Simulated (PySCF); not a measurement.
# BCCD(T)/STO-6G run of PF3 (SMILES FP(F)F)

Aim: the energy change on altering one bond length of PF3 at BCCD(T)/STO-6G, from 2 runs. The job is set up through a Python script.

The calculation is run with PySCF 2.14.0.

22 further runs of the same task are left out: 12 that didn't finish, 10 set aside as unsound or not needed.

### 1 The structure to begin with

PF3 has 4 atoms, charge 0, and is taken as a singlet. As SMILES, `FP(F)F`. Geometry: relaxed at PBE0-D4/def2-TZVP.

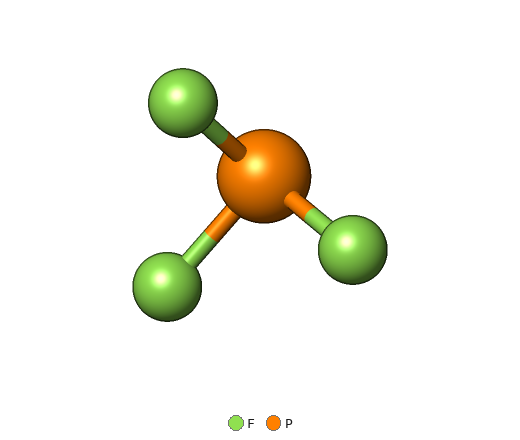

Viewed from a chosen angle; fluorine green, phosphorus orange.

### 2 A single-point energy at BCCD(T)/STO-6G

Input file run.py:

```python
from pyscf import gto, cc
from pyscf.cc.bccd import bccd_kernel_

mol = gto.M(
    atom=[
    ('F', (0.834400, -0.663200, 0.874500)),
    ('P', (-0.297500, 0.314600, 0.392300)),
    ('F', (-1.061900, -0.696500, -0.536900)),
    ('F', (0.525000, 1.045200, -0.730000)),
],
    max_memory=1860,
    spin=0,
    charge=0,
    verbose=3,
    basis='sto-6g',
)

myscf = mol.RHF()
myscf.conv_tol = 1e-10
myscf.kernel()
if not myscf.converged:
    myscf = myscf.newton().run(myscf.mo_coeff, myscf.mo_occ)

mycc = cc.CCSD(myscf, frozen=8).run()
mycc = bccd_kernel_(mycc, diis=True)
e_t = mycc.ccsd_t()
etot = mycc.e_tot + e_t
print('E(%s) = %.9f' % ('BCCD(T)', etot))
```

Run with:

```sh
$ OMP_NUM_THREADS=1 python run.py
```

The program printed:

```text
converged SCF energy = -636.42396990148
E(CCSD) = -636.5173479555717  E_corr = -0.0933780540917853
BCCD loop starts.

******** <class 'pyscf.cc.ccsd.CCSD'> ********
CC2 = 0
CCSD nocc = 13, nmo = 16
frozen orbitals 8
max_cycle = 50
direct = 0
conv_tol = 1e-07
conv_tol_normt = 1e-05
diis_space = 6
diis_start_cycle = 0
diis_start_energy_diff = 1e+09
Init E_corr(CCSD) = -0.0924366766020613
cycle = 1  E_corr(CCSD) = -0.102797454068162  dE = -0.0103607775  norm(t1,t2) = 0.0525603
cycle = 2  E_corr(CCSD) = -0.0981933107167923  dE = 0.00460414335  norm(t1,t2) = 0.0116511
cycle = 3  E_corr(CCSD) = -0.0987983658802229  dE = -0.000605055163  norm(t1,t2) = 0.00693954
cycle = 4  E_corr(CCSD) = -0.0984339100993314  dE = 0.000364455781  norm(t1,t2) = 0.00269008
cycle = 5  E_corr(CCSD) = -0.0984522556843297  dE = -1.8345585e-05  norm(t1,t2) = 0.000511159
cycle = 6  E_corr(CCSD) = -0.0984718201042839  dE = -1.956442e-05  norm(t1,t2) = 0.000173062
cycle = 7  E_corr(CCSD) = -0.0984758916577681  dE = -4.07155348e-06  norm(t1,t2) = 3.33544e-05
cycle = 8  E_corr(CCSD) = -0.0984762645468076  dE = -3.7288904e-07  norm(t1,t2) = 9.79801e-06
cycle = 9  E_corr(CCSD) = -0.0984763523921275  dE = -8.78453198e-08  norm(t1,t2) = 3.86241e-06
CCSD converged
E(CCSD) = -636.5161262295461  E_corr = -0.09847635239212749
BCC iter:    0  E:    -636.516126229546  dE:    1.222e-03  |t1|:    6.203e-03

******** <class 'pyscf.cc.ccsd.CCSD'> ********
CC2 = 0
CCSD nocc = 13, nmo = 16
frozen orbitals 8
max_cycle = 50
direct = 0
conv_tol = 1e-07
conv_tol_normt = 1e-05
diis_space = 6
diis_start_cycle = 0
diis_start_energy_diff = 1e+09
Init E_corr(CCSD) = -0.0979682885662123
cycle = 1  E_corr(CCSD) = -0.0971241182474603  dE = 0.000844170319  norm(t1,t2) = 0.00585328
cycle = 2  E_corr(CCSD) = -0.0974895524013456  dE = -0.000365434154  norm(t1,t2) = 0.0010116
cycle = 3  E_corr(CCSD) = -0.0974597257623786  dE = 2.9826639e-05  norm(t1,t2) = 0.000417288
cycle = 4  E_corr(CCSD) = -0.0974987740276018  dE = -3.90482652e-05  norm(t1,t2) = 0.000129786
cycle = 5  E_corr(CCSD) = -0.0975006870018671  dE = -1.91297427e-06  norm(t1,t2) = 1.73196e-05
cycle = 6  E_corr(CCSD) = -0.0975013800569907  dE = -6.93055124e-07  norm(t1,t2) = 7.07863e-06
cycle = 7  E_corr(CCSD) = -0.0975014982166056  dE = -1.18159615e-07  norm(t1,t2) = 2.3516e-06
cycle = 8  E_corr(CCSD) = -0.0975015086169902  dE = -1.04003847e-08  norm(t1,t2) = 5.74686e-07
CCSD converged
E(CCSD) = -636.516207651939  E_corr = -0.09750150861699022
BCC iter:    1  E:    -636.516207651939  dE:   -8.142e-05  |t1|:    4.920e-04

******** <class 'pyscf.cc.ccsd.CCSD'> ********
CC2 = 0
CCSD nocc = 13, nmo = 16
frozen orbitals 8
max_cycle = 50
direct = 0
conv_tol = 1e-07
conv_tol_normt = 1e-05
diis_space = 6
diis_start_cycle = 0
diis_start_energy_diff = 1e+09
Init E_corr(CCSD) = -0.0975395681940041
cycle = 1  E_corr(CCSD) = -0.0976120126768669  dE = -7.24444829e-05  norm(t1,t2) = 0.000440623
cycle = 2  E_corr(CCSD) = -0.0975783478082854  dE = 3.36648686e-05  norm(t1,t2) = 7.93285e-05
cycle = 3  E_corr(CCSD) = -0.0975817935498626  dE = -3.44574158e-06  norm(t1,t2) = 4.18249e-05
cycle = 4  E_corr(CCSD) = -0.0975789925919005  dE = 2.80095796e-06  norm(t1,t2) = 1.31061e-05
cycle = 5  E_corr(CCSD) = -0.0975790210795247  dE = -2.84876241e-08  norm(t1,t2) = 3.13237e-06
CCSD converged
E(CCSD) = -636.51619917  E_corr = -0.09757902107952468
BCC iter:    2  E:    -636.516199170000  dE:    8.482e-06  |t1|:    3.287e-06
CCSD(T) correction = -0.00611609577741322
E(BCCD(T)) = -636.522315266
```

Wall time 1.6 s (1 thread of Arm Neoverse V1, shared host); peak memory 0.12 GiB.

### 3 The distorted shape, same level

Input file run.py:

```python
from pyscf import gto, cc
from pyscf.cc.bccd import bccd_kernel_

mol = gto.Mole()
mol.atom = 'F 1.739912 -1.445433 1.260256; P -0.297500 0.314600 0.392300; F -1.061900 -0.696500 -0.536900; F 0.525000 1.045200 -0.730000'
mol.max_memory = 1860
mol.verbose = 3
mol.basis = 'sto-6g'
mol.build()

myscf = mol.RHF()
myscf.conv_tol = 1e-10
myscf.kernel()
if not myscf.converged:
    myscf = myscf.newton().run(myscf.mo_coeff, myscf.mo_occ)

mycc = cc.CCSD(myscf, frozen=8).run()
mycc = bccd_kernel_(mycc, diis=True)
e_t = mycc.ccsd_t()
energy = mycc.e_tot + e_t
print('E(%s) = %.9f' % ('BCCD(T)', energy))
```

Run with:

```sh
$ OMP_NUM_THREADS=1 python run.py
```

The program printed:

```text
converged SCF energy = -636.155565594848
E(CCSD) = -636.414508095903  E_corr = -0.2589425010547369
BCCD loop starts.

******** <class 'pyscf.cc.ccsd.CCSD'> ********
CC2 = 0
CCSD nocc = 13, nmo = 16
frozen orbitals 8
max_cycle = 50
direct = 0
conv_tol = 1e-07
conv_tol_normt = 1e-05
diis_space = 6
diis_start_cycle = 0
diis_start_energy_diff = 1e+09
Init E_corr(CCSD) = -0.218275794156141
cycle = 1  E_corr(CCSD) = -0.342294490650072  dE = -0.124018696  norm(t1,t2) = 0.675039
cycle = 2  E_corr(CCSD) = -0.0448799135412532  dE = 0.297414577  norm(t1,t2) = 1.04061
cycle = 3  E_corr(CCSD) = -0.222010105663973  dE = -0.177130192  norm(t1,t2) = 1.04838
cycle = 4  E_corr(CCSD) = -0.255415989936125  dE = -0.0334058843  norm(t1,t2) = 0.360842
cycle = 5  E_corr(CCSD) = -0.263194417636504  dE = -0.0077784277  norm(t1,t2) = 0.226171
cycle = 6  E_corr(CCSD) = -0.287780892525277  dE = -0.0245864749  norm(t1,t2) = 0.188552
cycle = 7  E_corr(CCSD) = -0.298431424030126  dE = -0.0106505315  norm(t1,t2) = 0.0734858
cycle = 8  E_corr(CCSD) = -0.301595591014806  dE = -0.00316416698  norm(t1,t2) = 0.0172676
cycle = 9  E_corr(CCSD) = -0.301124666775567  dE = 0.000470924239  norm(t1,t2) = 0.00152384
cycle = 10  E_corr(CCSD) = -0.301609160730152  dE = -0.000484493955  norm(t1,t2) = 0.00173341
cycle = 11  E_corr(CCSD) = -0.301497164359032  dE = 0.000111996371  norm(t1,t2) = 0.000620893
cycle = 12  E_corr(CCSD) = -0.301495487468666  dE = 1.67689037e-06  norm(t1,t2) = 0.000228655
cycle = 13  E_corr(CCSD) = -0.301498149468558  dE = -2.66199989e-06  norm(t1,t2) = 0.000222069
cycle = 14  E_corr(CCSD) = -0.301495952622552  dE = 2.19684601e-06  norm(t1,t2) = 0.000214199
cycle = 15  E_corr(CCSD) = -0.301493286260789  dE = 2.66636176e-06  norm(t1,t2) = 0.000206114
cycle = 16  E_corr(CCSD) = -0.301486992150578  dE = 6.29411021e-06  norm(t1,t2) = 0.000174464
cycle = 17  E_corr(CCSD) = -0.301495425489629  dE = -8.43333905e-06  norm(t1,t2) = 0.000127641
cycle = 18  E_corr(CCSD) = -0.301489713668664  dE = 5.71182097e-06  norm(t1,t2) = 0.000104446
cycle = 19  E_corr(CCSD) = -0.301496031048104  dE = -6.31737944e-06  norm(t1,t2) = 5.76746e-05
cycle = 20  E_corr(CCSD) = -0.301492304524855  dE = 3.72652325e-06  norm(t1,t2) = 2.64835e-05
cycle = 21  E_corr(CCSD) = -0.301493922832252  dE = -1.6183074e-06  norm(t1,t2) = 1.96239e-05
cycle = 22  E_corr(CCSD) = -0.301493723657326  dE = 1.99174926e-07  norm(t1,t2) = 1.07175e-05
cycle = 23  E_corr(CCSD) = -0.301493638590469  dE = 8.50668564e-08  norm(t1,t2) = 5.01194e-06
CCSD converged
E(CCSD) = -636.413973523236  E_corr = -0.3014936385904693
BCC iter:    0  E:    -636.413973523236  dE:    5.346e-04  |t1|:    1.383e-01

******** <class 'pyscf.cc.ccsd.CCSD'> ********
CC2 = 0
CCSD nocc = 13, nmo = 16
frozen orbitals 8
max_cycle = 50
direct = 0
conv_tol = 1e-07
conv_tol_normt = 1e-05
diis_space = 6
diis_start_cycle = 0
diis_start_energy_diff = 1e+09
Init E_corr(CCSD) = -0.287685764410975
cycle = 1  E_corr(CCSD) = -0.224679790557304  dE = 0.0630059739  norm(t1,t2) = 0.313007
cycle = 2  E_corr(CCSD) = -0.299546745102006  dE = -0.0748669545  norm(t1,t2) = 0.381839
cycle = 3  E_corr(CCSD) = -0.264794926347437  dE = 0.0347518188  norm(t1,t2) = 0.499139
cycle = 4  E_corr(CCSD) = -0.266351524641837  dE = -0.00155659829  norm(t1,t2) = 0.0416616
cycle = 5  E_corr(CCSD) = -0.272034196419126  dE = -0.00568267178  norm(t1,t2) = 0.035021
cycle = 6  E_corr(CCSD) = -0.272966785919695  dE = -0.000932589501  norm(t1,t2) = 0.0104672
cycle = 7  E_corr(CCSD) = -0.274269041862986  dE = -0.00130225594  norm(t1,t2) = 0.00590794
cycle = 8  E_corr(CCSD) = -0.274353894235278  dE = -8.48523723e-05  norm(t1,t2) = 0.000480323
cycle = 9  E_corr(CCSD) = -0.274379608846897  dE = -2.57146116e-05  norm(t1,t2) = 0.000117258
cycle = 10  E_corr(CCSD) = -0.274377998084498  dE = 1.6107624e-06  norm(t1,t2) = 4.42145e-05
cycle = 11  E_corr(CCSD) = -0.274378561363921  dE = -5.63279423e-07  norm(t1,t2) = 3.01416e-05
cycle = 12  E_corr(CCSD) = -0.274376833388587  dE = 1.72797533e-06  norm(t1,t2) = 2.65421e-05
cycle = 13  E_corr(CCSD) = -0.274377789451614  dE = -9.56063027e-07  norm(t1,t2) = 2.40715e-05
cycle = 14  E_corr(CCSD) = -0.274376974971612  dE = 8.14480002e-07  norm(t1,t2) = 2.34718e-05
cycle = 15  E_corr(CCSD) = -0.274377261796166  dE = -2.86824554e-07  norm(t1,t2) = 2.27224e-05
cycle = 16  E_corr(CCSD) = -0.274377085659231  dE = 1.76136935e-07  norm(t1,t2) = 2.08019e-05
cycle = 17  E_corr(CCSD) = -0.274377154934826  dE = -6.92755956e-08  norm(t1,t2) = 1.62024e-05
cycle = 18  E_corr(CCSD) = -0.27437696278386  dE = 1.92150966e-07  norm(t1,t2) = 1.00315e-05
cycle = 19  E_corr(CCSD) = -0.274377806285166  dE = -8.43501306e-07  norm(t1,t2) = 6.73473e-06
cycle = 20  E_corr(CCSD) = -0.27437756484354  dE = 2.41441627e-07  norm(t1,t2) = 4.81535e-06
cycle = 21  E_corr(CCSD) = -0.274377715319311  dE = -1.50475771e-07  norm(t1,t2) = 2.71525e-06
cycle = 22  E_corr(CCSD) = -0.274377661944713  dE = 5.33745977e-08  norm(t1,t2) = 1.26021e-06
CCSD converged
E(CCSD) = -636.4138487650184  E_corr = -0.2743776619447132
BCC iter:    1  E:    -636.413848765018  dE:    1.248e-04  |t1|:    5.705e-03

******** <class 'pyscf.cc.ccsd.CCSD'> ********
CC2 = 0
CCSD nocc = 13, nmo = 16
frozen orbitals 8
max_cycle = 50
direct = 0
conv_tol = 1e-07
conv_tol_normt = 1e-05
diis_space = 6
diis_start_cycle = 0
diis_start_energy_diff = 1e+09
Init E_corr(CCSD) = -0.27435376218636
cycle = 1  E_corr(CCSD) = -0.276149328046588  dE = -0.00179556586  norm(t1,t2) = 0.0115574
cycle = 2  E_corr(CCSD) = -0.273177824052725  dE = 0.00297150399  norm(t1,t2) = 0.0150742
cycle = 3  E_corr(CCSD) = -0.274888994135538  dE = -0.00171117008  norm(t1,t2) = 0.0202277
cycle = 4  E_corr(CCSD) = -0.274883561438875  dE = 5.43269666e-06  norm(t1,t2) = 0.000143103
cycle = 5  E_corr(CCSD) = -0.274883435683708  dE = 1.25755167e-07  norm(t1,t2) = 5.21782e-05
cycle = 6  E_corr(CCSD) = -0.274883094113765  dE = 3.41569943e-07  norm(t1,t2) = 2.15228e-05
cycle = 7  E_corr(CCSD) = -0.274882329639659  dE = 7.64474106e-07  norm(t1,t2) = 1.00515e-05
cycle = 8  E_corr(CCSD) = -0.274883016402035  dE = -6.86762376e-07  norm(t1,t2) = 5.92112e-06
cycle = 9  E_corr(CCSD) = -0.274882989195986  dE = 2.72060499e-08  norm(t1,t2) = 4.56332e-06
CCSD converged
E(CCSD) = -636.4138820676818  E_corr = -0.2748829891959856
BCC iter:    2  E:    -636.413882067682  dE:   -3.330e-05  |t1|:    4.547e-04

******** <class 'pyscf.cc.ccsd.CCSD'> ********
CC2 = 0
CCSD nocc = 13, nmo = 16
frozen orbitals 8
max_cycle = 50
direct = 0
conv_tol = 1e-07
conv_tol_normt = 1e-05
diis_space = 6
diis_start_cycle = 0
diis_start_energy_diff = 1e+09
Init E_corr(CCSD) = -0.274902505599802
cycle = 1  E_corr(CCSD) = -0.274938675733421  dE = -3.61701336e-05  norm(t1,t2) = 0.000415932
cycle = 2  E_corr(CCSD) = -0.274920259512697  dE = 1.84162207e-05  norm(t1,t2) = 0.000171159
cycle = 3  E_corr(CCSD) = -0.274916011095378  dE = 4.24841732e-06  norm(t1,t2) = 0.000213617
cycle = 4  E_corr(CCSD) = -0.274921209292395  dE = -5.19819702e-06  norm(t1,t2) = 3.39585e-05
cycle = 5  E_corr(CCSD) = -0.274921274032001  dE = -6.47396059e-08  norm(t1,t2) = 1.25737e-05
cycle = 6  E_corr(CCSD) = -0.274921332958771  dE = -5.89267702e-08  norm(t1,t2) = 6.59091e-06
CCSD converged
E(CCSD) = -636.4138768541935  E_corr = -0.2749213329587709
BCC iter:    3  E:    -636.413876854194  dE:    5.213e-06  |t1|:    1.278e-04

******** <class 'pyscf.cc.ccsd.CCSD'> ********
CC2 = 0
CCSD nocc = 13, nmo = 16
frozen orbitals 8
max_cycle = 50
direct = 0
conv_tol = 1e-07
conv_tol_normt = 1e-05
diis_space = 6
diis_start_cycle = 0
diis_start_energy_diff = 1e+09
Init E_corr(CCSD) = -0.274921415204935
cycle = 1  E_corr(CCSD) = -0.274923570443003  dE = -2.15523807e-06  norm(t1,t2) = 0.000124678
cycle = 2  E_corr(CCSD) = -0.274920504264688  dE = 3.06617832e-06  norm(t1,t2) = 2.38384e-05
cycle = 3  E_corr(CCSD) = -0.274922640406473  dE = -2.13614179e-06  norm(t1,t2) = 3.06483e-05
cycle = 4  E_corr(CCSD) = -0.274922416521935  dE = 2.23884539e-07  norm(t1,t2) = 7.50842e-06
cycle = 5  E_corr(CCSD) = -0.274922510381427  dE = -9.38594924e-08  norm(t1,t2) = 7.10227e-06
CCSD converged
E(CCSD) = -636.4138771710582  E_corr = -0.2749225103814272
BCC iter:    4  E:    -636.413877171058  dE:   -3.169e-07  |t1|:    9.990e-06
CCSD(T) correction = -0.0162020413501822
E(BCCD(T)) = -636.430079212
```

Run time: 2.2 s. Hardware: 1 thread of Arm Neoverse V1, shared host; peak memory 0.12 GiB.

### 4 What came out

Level: BCCD(T)/STO-6G, 8 core orbitals frozen.

| quantity | value |
| --- | --- |
| first shape: total energy | -636.52232 Eh |
| first shape: correlation energy (8 core orbitals frozen) | -98.3 mEh |
| first shape: (T) correction | -6.12 mEh |
| distorted shape: total energy | -636.43008 Eh |
| distorted shape: correlation energy (8 core orbitals frozen) | -274.5 mEh |
| distorted shape: (T) correction | -16.20 mEh |
| energy change with the F1–P2 bond stretched from 1.572 to 2.829 Å | 2.510 eV |

What this shows: With the F1–P2 bond stretched from 1.572 to 2.829 Å the energy rises by 2.51 eV (242 kJ/mol). The first shape isn't relaxed at this level, so the change isn't measured from a minimum. A restricted reference can't describe the breaking bond well at this length. The minimal basis adds a large error of its own. The triples (first shape) make up 6.2 % of the correlation energy. The triples (distorted shape) make up 5.9 % of the correlation energy.
